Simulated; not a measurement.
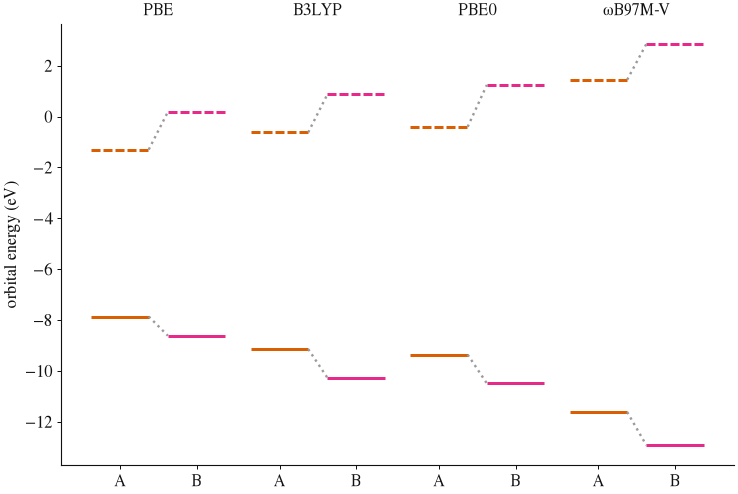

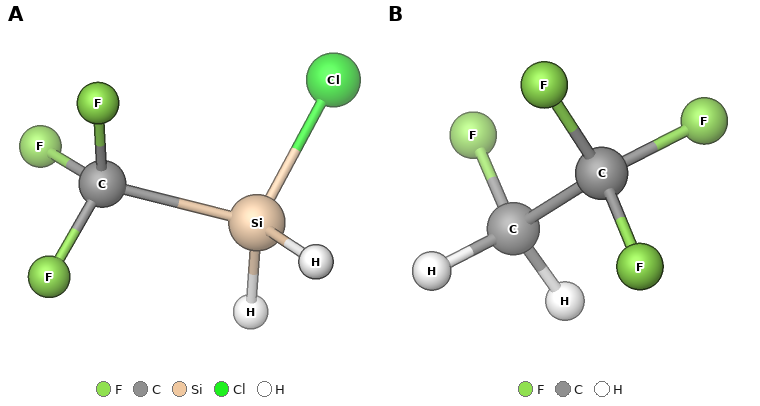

One change: A, CH₂ClF₃Si (SMILES FC(F)(F)[SiH2]Cl), becomes B, C₂H₂F₄ (SMILES FCC(F)(F)F). SiH₂Cl (bound through Si) on C is replaced by CH₂F (bound through C). HOMO (solid) and LUMO (dashed) computed in def2-TZVPP at PBE0-D4/def2-TZVP geometries, both minima by their frequencies, gas phase. Empty levels above zero depend strongly on the basis.

What does the change do to HOMO and LUMO?

PBE: the HOMO falls by 0.76 eV, the LUMO rises by 1.48 eV, and the separation goes from 6.57 to 8.81 eV. B3LYP: the HOMO falls by 1.13 eV, the LUMO rises by 1.50 eV, and the separation goes from 8.53 to 11.15 eV. PBE0: the HOMO falls by 1.13 eV, the LUMO rises by 1.65 eV, and the separation goes from 8.96 to 11.74 eV. ωB97M-V: the HOMO falls by 1.30 eV, the LUMO rises by 1.40 eV, and the separation goes from 13.07 to 15.78 eV.

Do the functionals agree on the effect?

They agree on the direction for both levels; the HOMO shift lies between −1.30 and −0.76 eV and the LUMO shift between 1.40 and 1.65 eV, while the separations themselves differ by up to 7.0 eV between functionals.
